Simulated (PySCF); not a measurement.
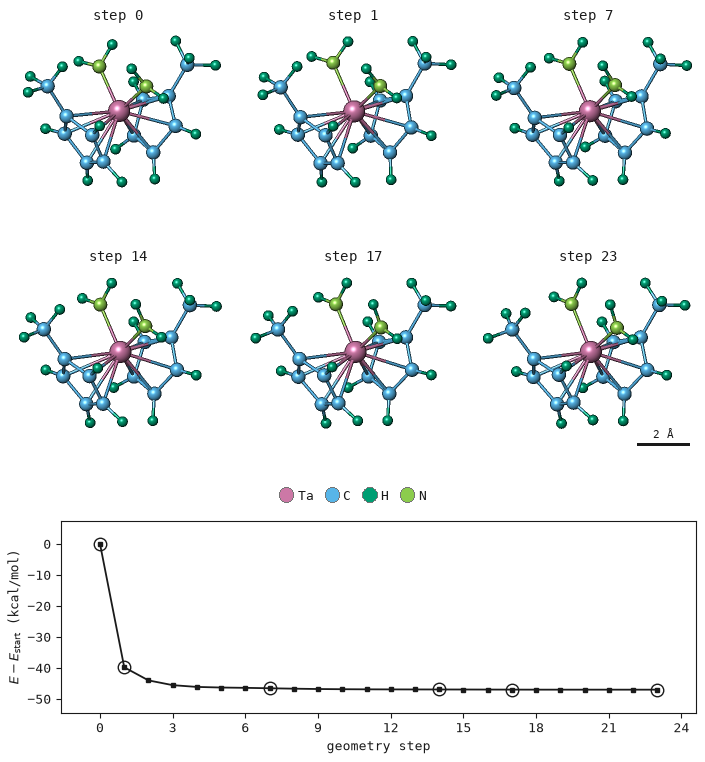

Frames of a relaxation of C$_{12}$H$_{18}$N$_{2}$Ta (multiplicity 2), marked on the history of the run. The picture is a ball-and-stick view, seen at a tilt.

The start comes from GFN1-xTB. Its atoms were then displaced at random by about 0.03 Å.

Computed with PBE0-D3(BJ)/def2-SVP geometry optimisation, gas phase (PySCF 2.14.0, density-fitted response routines). 

Describe the path.

Answer. The run was cut off at its time limit before the relaxation converged, so the last structure is only a point on the way. The energy falls by 47.0 kcal/mol in 23 geometry steps. An H atom moves most after the best rigid fit: 0.58 Å. By element the largest moves are H 0.58 Å, C 0.23 Å, N 0.21 Å, Ta 0.11 Å. Some distances before and after: C–Ta 2.308 → 2.450 Å, C–Ta 2.355 → 2.489 Å, C–Ta 2.396 → 2.529 Å, C–Ta 2.337 → 2.455 Å. Among the angles between lasting bonds that change: Ta–C–H 130.8° → 118.4°, H–C–H 98.2° → 108.4°, Ta–N–H 113.1° → 123.2°. Among other motions, torsion angles change about C–C by about 25°, N–Ta by about 20°. The run took 89 min on 1 thread of Arm Neoverse V1, with other jobs on the host. From step 0 to 1: an H atom moves most (0.21 Å), energy −39.8 kcal/mol. From step 1 to 7: an H atom moves most (0.15 Å), energy −6.76 kcal/mol. From step 7 to 14: an H atom moves most (0.17 Å), energy −0.39 kcal/mol. From step 14 to 17: an H atom moves most (0.22 Å), energy −0.05 kcal/mol. From step 17 to 23: an H atom moves most (0.19 Å), energy −0.02 kcal/mol.

```csv
step,"E − E(0), kcal/mol"
0,0.00
1,-39.77
2,-43.99
3,-45.52
4,-46.09
5,-46.29
6,-46.39
7,-46.52
8,-46.66
9,-46.77
10,-46.83
11,-46.87
12,-46.89
13,-46.91
14,-46.92
15,-46.93
16,-46.94
17,-46.96
18,-46.97
19,-46.97
20,-46.97
21,-46.98
22,-46.98
23,-46.98
```
